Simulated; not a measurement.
CH7BClN: several calculations on one system

Part 1: Relaxation

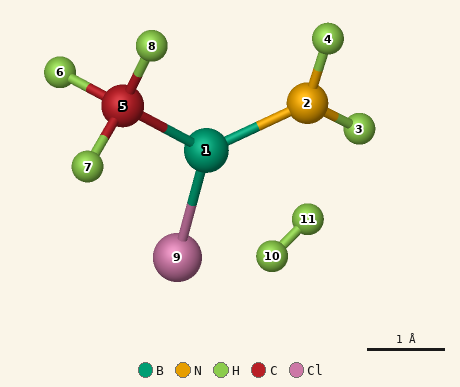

This is the input geometry for a relaxation of CH$_{7}$BClN. Style: ball-and-stick. Shown at a tilt.

The run was meant to prepare an end point of a later path (reaction) calculation, from a guessed geometry; whether the relaxed structure still is that end point isn't judged here.

Computed with RKS revPBE/def2-SVP.

The input:
```yaml
crystal:
  periodic: [false, false, false]
  atoms:
    - { symbol: B, position_ang: [0.019932, -0.226875, 0.233548] }
    - { symbol: "N", position_ang: [0.023834, -0.265142, 1.711146] }
    - { symbol: H, position_ang: [-0.804495, -0.495516, 2.259297] }
    - { symbol: H, position_ang: [0.877661, -0.143682, 2.254922] }
    - { symbol: C, position_ang: [1.326136, 0.020028, -0.619592] }
    - { symbol: H, position_ang: [1.616585, -0.923252, -1.132129] }
    - { symbol: H, position_ang: [1.149304, 0.764063, -1.423222] }
    - { symbol: H, position_ang: [2.193739, 0.355175, -0.015047] }
    - { symbol: Cl, position_ang: [-1.537, -0.606797, -0.586193] }
    - { symbol: H, position_ang: [-0.439854, 2.132812, 0.286753] }
    - { symbol: H, position_ang: [-0.321941, 1.842886, 0.935116] }
basis:
  gaussian: { orbitals: def2-SVP }
hamiltonian:
  xc: revpbe
relax:
  f_tol: 0.03
  max_steps: 50
output:
  orbitals: {}
```

Run as
```bash
dft run input.yaml --threads 2 --pin off --max-ram 3072MiB --backend cpu --events-out ev --progress --plain --runs-dir out
```

Question: What does the optimiser find from here?

Answer: The energy falls by 43.3 kJ/mol in 22 accepted moves (24 points after the start). Largest force component: 2.2 eV/Å at the start, 0.023 eV/Å at the end. The line search rejected the trial steps at points 7, 17 of the run, counted from 0. The forces were under the threshold at step 9 (counted from 0), but the run went on from there. H10 moves most after the best rigid fit: 2.08 Å. By element the largest moves are H 2.08 Å, Cl 0.94 Å, C 0.47 Å, B 0.46 Å, N 0.37 Å. Some distances before and after: B1–N2 1.478 → 1.409 Å, H10–H11 0.720 → 0.767 Å, B1–Cl9 1.800 → 1.807 Å, B1–C5 1.580 → 1.584 Å.

History of the run:

| step | E − E(0), kJ/mol | largest force component, eV/Å | note |
| --- | --- | --- | --- |
| 0 | 0.00 | 2.1505 |  |
| 1 | -23.37 | 0.9834 |  |
| 2 | -32.04 | 0.2704 |  |
| 3 | -36.84 | 0.1301 |  |
| 4 | -39.33 | 0.0739 |  |
| 5 | -40.57 | 0.0869 |  |
| 6 | -41.28 | 0.1600 |  |
| 7 | -41.10 | 0.1761 | rejected |
| 8 | -41.43 | 0.0589 |  |
| 9 | -41.77 | 0.0211 |  |
| 10 | -41.96 | 0.3083 |  |
| 11 | -42.24 | 0.1459 |  |
| 12 | -42.55 | 0.1004 |  |
| 13 | -42.62 | 0.2646 |  |
| 14 | -42.86 | 0.1284 |  |
| 15 | -42.98 | 0.0459 |  |
| 16 | -43.06 | 0.0548 |  |
| 17 | -42.96 | 0.2991 | rejected |
| 18 | -43.14 | 0.0642 |  |
| 19 | -43.18 | 0.1024 |  |
| 20 | -43.20 | 0.0699 |  |
| 21 | -43.24 | 0.0270 |  |
| 22 | -43.26 | 0.0281 |  |
| 23 | -43.28 | 0.0511 |  |
| 24 | -43.28 | 0.0235 |  |

Final geometry:

```xyz
11

B     0.1429   -0.6204    0.0247
N    -0.0328   -0.1850    1.3531
H    -0.8877   -0.3488    1.8862
H     0.7013    0.2923    1.8765
C     1.4710   -0.3904   -0.8067
H     1.8954   -1.3621   -1.1393
H     1.2549    0.1807   -1.7351
H     2.2577    0.1539   -0.2445
Cl   -1.2466   -1.4838   -0.7440
H    -0.7587    3.4670    1.8490
H    -0.6935    2.7503    1.5847
```

After the run, drawn alike:

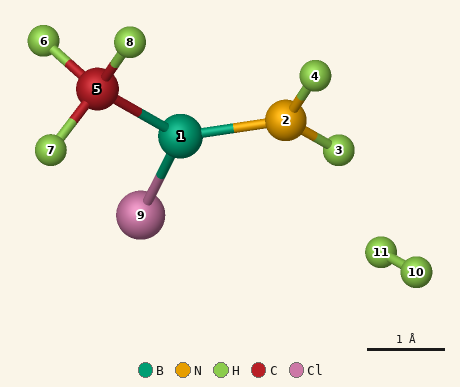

Limits of the set-up: the start holds two separate molecules, 2.2 Å apart at their closest, whose relative position is a soft coordinate and is computed without a dispersion correction.

Part 2: Relaxation

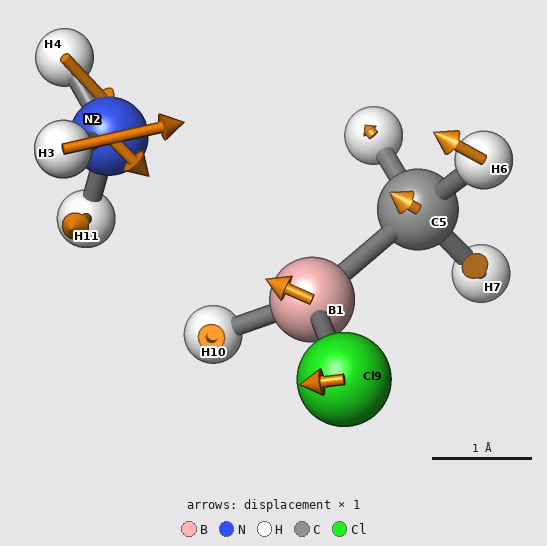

A relaxation of CH7BClN. The starting structure is drawn; orange arrows show the displacements, at their true length. The two geometries are superimposed by the best rigid fit.

A ball-and-stick model, seen at a tilt.

The run was meant to prepare an end point of a later path (reaction) calculation, from a guessed geometry; whether the relaxed structure still is that end point isn't judged here.

These are results of an electronic-structure code, RKS revPBE/def2-SVP, not measurements. Settings: no spin polarisation; force threshold 0.03 eV/Å; at most 50 steps.

Question: Describe the change and its energy.

Answer: An H atom moves most after the best rigid fit: 1.31 Å. By element the largest moves are H 1.31 Å, N 0.61 Å, B 0.53 Å, Cl 0.48 Å, C 0.37 Å. Among the contacts that change: B–N 2.743 → 1.666 Å, B–Cl 1.785 → 1.892 Å, B–C 1.570 → 1.612 Å, B–H 1.203 → 1.230 Å. New bonds form, among them: B–N (2.74 → 1.67 Å). Among the angles between lasting bonds that change: C–B–Cl 121.2° → 113.9°, C–B–H 123.3° → 116.1°, Cl–B–H 114.8° → 110.8°. After 13 accepted moves (14 points after the start) the energy has fallen by 0.948 eV. Largest force component: 0.54 eV/Å at the start, 0.025 eV/Å at the end. The line search rejected the trial step at point 7 of the run, counted from 0. The run took 36 s on 2 threads of Intel(R) Xeon(R) Platinum 8259CL CPU @ 2.50GHz (Skylake/Cascade Lake) (shared host), peak memory 0.17 GiB.

Part 3: Path

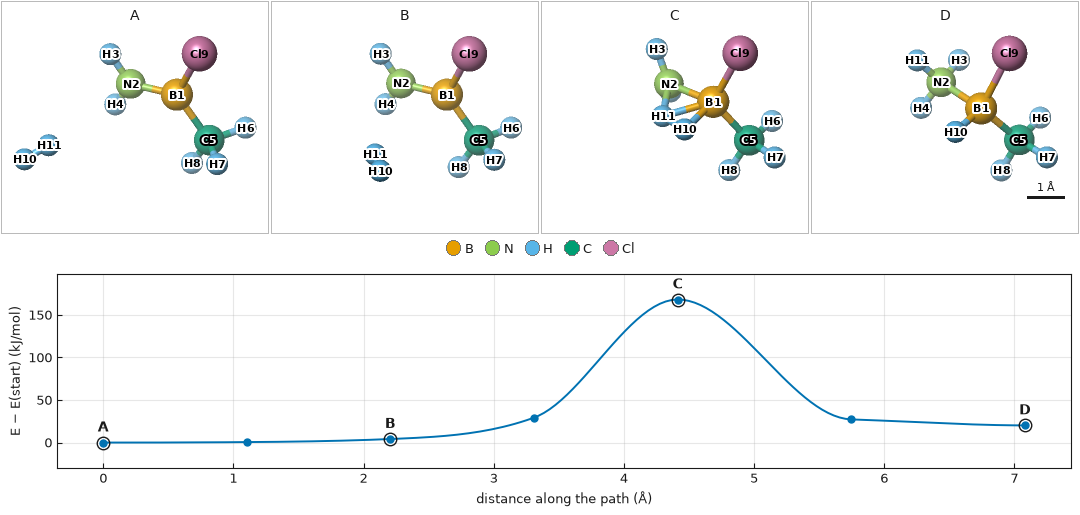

A nudged-elastic-band calculation for CH7BClN, made up at the start of CH$_{5}$BClN and H₂. Images are numbered from 0 (start) to 6 (end). Frames A to D are images 0, 2, 4, 6. Style: ball-and-stick. Shown at a tilt.

All numbers below come from RKS revPBE/def2-SVP. Run with 5 movable images; climbing image; force threshold 0.05 eV/Å; iteration limit 60; starting path through a guess of the saddle point.

### Describe the mechanism and the energy profile.

The energy climbs by 168.1 kJ/mol to image 4 and then falls by 148.0 kJ/mol, so the end point sits at +20.2 kJ/mol. Breaking: H10–H11 (0.77 → 1.01 at the top → 2.56 Å). Forming: B1–H10 (4.57 → 1.42 at the top → 1.23 Å), N2–H11 (3.02 → 1.40 at the top → 1.03 Å). The band converged in 20 iterations, with a climbing image at the top.

Limits of the set-up: the start holds two separate molecules, 2.8 Å apart at their closest, whose relative position is a soft coordinate and is computed without a dispersion correction.

Cost: 3 min on 2 threads of Intel(R) Xeon(R) Platinum 8259CL CPU @ 2.50GHz (Skylake/Cascade Lake) (shared host), peak memory 0.16 GiB.
